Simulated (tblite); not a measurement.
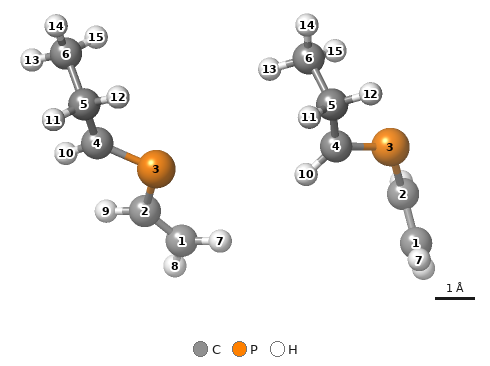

Two geometries of C5H9P, drawn at one scale. One is the start of a relaxation, the other its converged end. The picture is a ball-and-stick view, seen from a free direction.

Theory: tblite 0.8.0, GFN2-xTB geometry optimisation, gas phase. 

**Which of the two is the end point?**

The left one is the relaxed one. The energy falls by 68.7 kJ/mol in 147 geometry steps. The atom that moves furthest after the best rigid fit is H9 (1.88 Å). By element the largest moves are H 1.88 Å, P 0.88 Å, C 0.76 Å. Some distances before and after: C6–H15 1.130 → 1.088 Å, C4–C5 1.514 → 1.491 Å, C5–H12 1.109 → 1.092 Å, C2–P3 1.827 → 1.812 Å. Among the angles between lasting bonds that change: C2–P3–C4 123.1° → 100.0°, P3–C4–C5 115.9° → 123.2°, C5–C4–H10 122.3° → 115.5°. Groups turn about C2–P3 by about 105°, C4–C5 by about 30°.

Timing: the GFN2-xTB geometry optimisation behind this (15 atoms in its input) needed 0.81 s on one thread of Arm Neoverse V1, with a peak memory of 0.18 GiB. The host was shared, so the time is rough.
